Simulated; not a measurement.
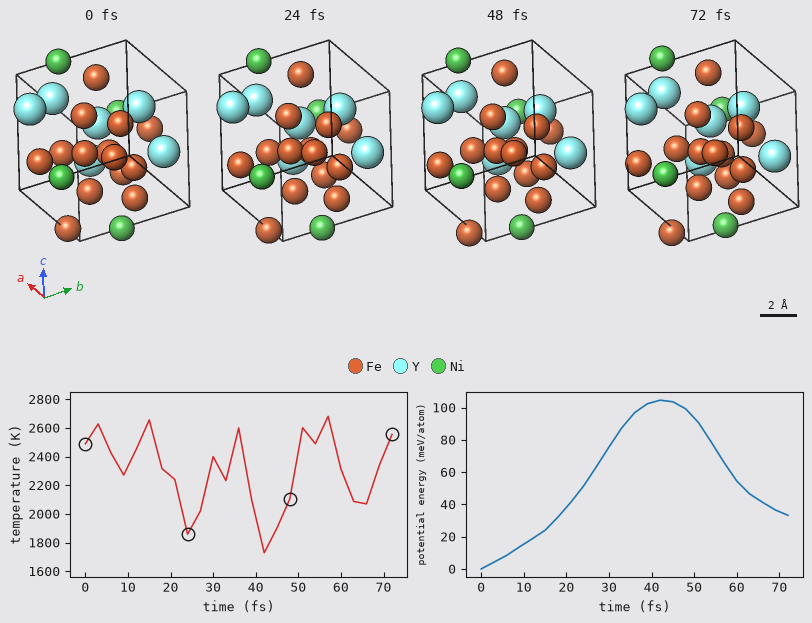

First-principles dynamics of an amorphous cell of composition Y$_{5}$Fe$_{14}$Ni (20 atoms in the cell), 72 fs long. Frames and the history of the run. A spheres-only model of the simulation cell, seen from a free direction.

Theory: DFT PBE, scalar-relativistic, plane waves, PAW. Set-up: plane-wave cutoff 320 eV; k-point mesh 1 × 1 × 1; Fermi-Dirac smearing 0.226 eV; set temperature 2620 K; time step 3 fs.

Q: What do the frames and curves show?

A: In the second half of the run the atoms are, in the root-mean-square, this far from where they began (common drift taken out): Fe 0.38 Å, Ni 0.36 Å, Y 0.33 Å. The run lasts only 72 fs, too short to tell vibration from diffusion. The mean temperature in the second half is 2275 K (standard deviation 288 K). The potential energy still changes at the end, so equilibrium isn't shown. The potential energy in the second half lies on average 73.4 meV per atom above the first frame. The mean pressure there is −5.6 GPa.

Limits of the set-up: the k-point mesh may be coarse for a cell with partly filled bands; the cutoff lies below the recommended one; the periodic images lie only 6.9 Å apart, so the values are limited by the cell's size.

The run took 72 s on 2 threads of Arm Neoverse V2 (shared host), peak memory 0.58 GiB.
